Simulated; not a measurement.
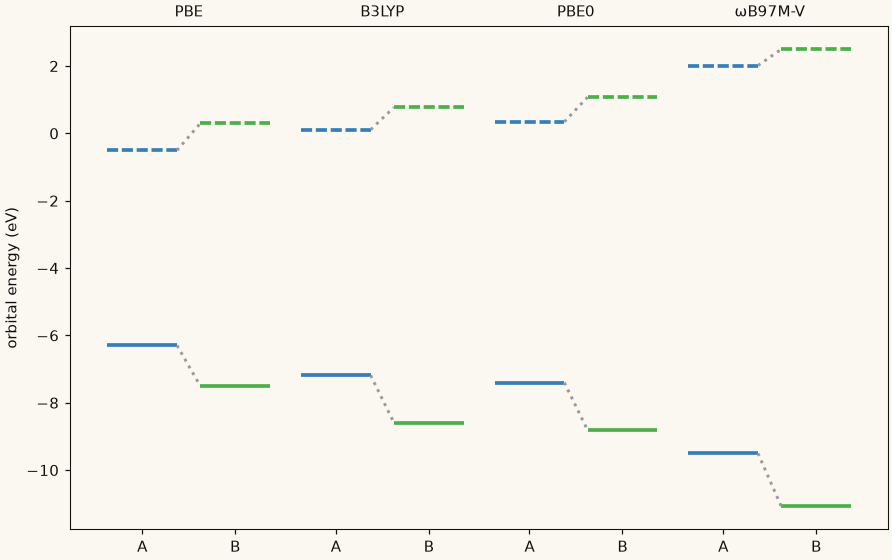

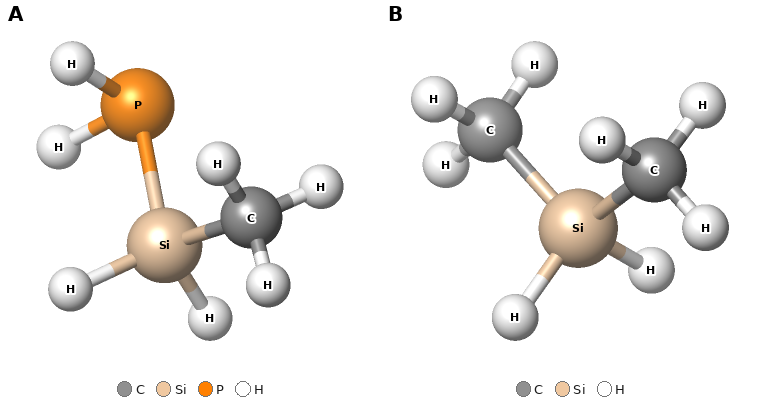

One change: A, CH₇PSi (SMILES C[SiH2]P), becomes B, C₂H₈Si (SMILES C[SiH2]C). PH₂ on Si is replaced by CH₃. HOMO (solid) and LUMO (dashed) computed in def2-TZVPP at PBE0-D4/def2-TZVP geometries, both minima by their frequencies, gas phase. Empty levels above zero depend strongly on the basis.

What does the change do to HOMO and LUMO?

Answer. PBE: the HOMO falls by 1.20 eV, the LUMO rises by 0.80 eV, and the separation goes from 5.79 to 7.79 eV. B3LYP: the HOMO falls by 1.40 eV, the LUMO rises by 0.66 eV, and the separation goes from 7.30 to 9.36 eV. PBE0: the HOMO falls by 1.41 eV, the LUMO rises by 0.73 eV, and the separation goes from 7.74 to 9.89 eV. ωB97M-V: the HOMO falls by 1.57 eV, the LUMO rises by 0.48 eV, and the separation goes from 11.52 to 13.57 eV.

Do the functionals agree on the effect?

Answer. They agree on the direction for both levels; the HOMO shift lies between −1.57 and −1.20 eV and the LUMO shift between 0.48 and 0.80 eV, while the separations themselves differ by up to 5.8 eV between functionals.
